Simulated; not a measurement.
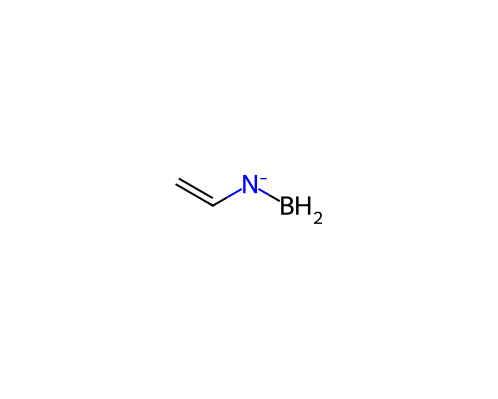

(Drawn from a calculation with the program.)

Skeletal drawing of a molecule. Charge −1, singlet.

### Transcribe the drawing into SMILES.

B[N-]C=C

### What is the molecular formula?

C2H5BN, charge -1.

### An optimisation with PBE0-D4/def2-TZVPD gave a structure of which point group?

C1. Other conformers may differ.

The PBE0-D4/def2-TZVPD relaxation behind this (9 atoms in its input) took 33 s (wall time) on 2 threads of Intel Xeon Platinum 8488C. The host was shared, and the program was a development build.
